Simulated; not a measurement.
System: MnRe2 in the C11b ordering, space group I4/mmm.

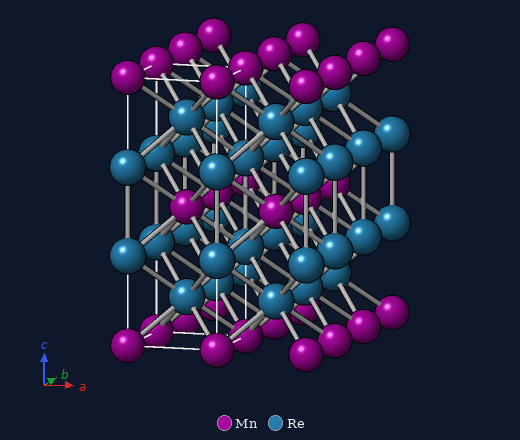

The structure (manganese purple, rhenium blue). 2×3×1 conventional cells are drawn. Some periodic images of atoms are drawn too.

```
Mn Re
1.0
     3.08186    0.00000    0.00000
     0.00000    3.08186    0.00000
     1.54093    1.54093    4.46732
Mn Re
1 2
Direct
  0.00000 0.00000 0.00000
  0.66527 0.66527 0.66946
  0.33473 0.33473 0.33054
```

Level of theory: DFT PBE, scalar-relativistic, plane waves, PAW. Settings: cutoff 420 eV, 8×8×8 k-mesh, Gaussian occupations, smearing width 0.15 eV, collinear spin, 12×12×12 scattering mesh, 2×2×2 q-mesh, starting moments 2.89 0 0 μB. The run is spin-polarised. The resistivity is not converged: the component that moves most changes by 18 % between the two finest meshes at 300 K. No spin–orbit coupling, which matters for Re. The structure is a hand-built model.

Phonon-limited, linearised Boltzmann equation on a 12x12x12 mesh.

The structure was built from a prototype and need not be the compound's stable phase.

Q: Give the resistivity against temperature at this level of theory.

Above the Debye range the phonon population grows as T, and so does the scattering: the resistivity is close to linear in T. The resistivity is 31.9 μΩ cm at 300 K (along x), going as T^1.0 above 200 K; 35.3 μΩ cm at 300 K (along z), going as T^1.1 above 200 K.

Resistivity against temperature; values in μΩ cm:

```tsv
temperature (K)	along x	along z
20	0.0809	0.0876
50	1.86	2.03
77	4.92	5.38
100	7.87	8.62
150	14.3	15.7
200	20.4	22.4
300	31.9	35.3
400	43.1	48.0
600	64.7	72.7
800	85.5	97.0
```

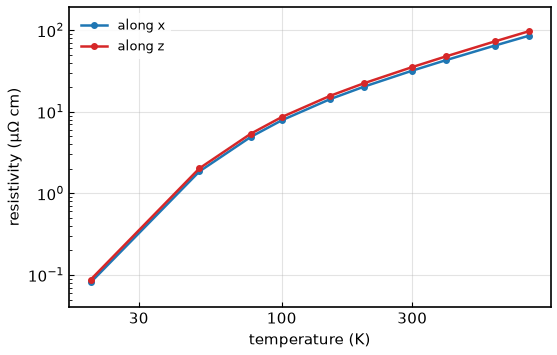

Resistivity against temperature.

The run (DFPT phonons and electron-phonon coupling, PBE, spin-polarised, MnRe2, 3 atoms, k-mesh 8×8×8, cutoff 420 eV, q-mesh 2×2×2, dense mesh 12×12×12) took 6.7 min on 4 threads of Arm Neoverse V2, shared host.

[Logs are printed without paths, hosts, clocks, repeated set-up lines and the standing remarks that a program may print on its own settings, such as how far it seeks lower states.]

[Hosts, paths, dates, database ids (printed as entryN), source tags and the programs' standing remarks are cut or masked in the printed files.]
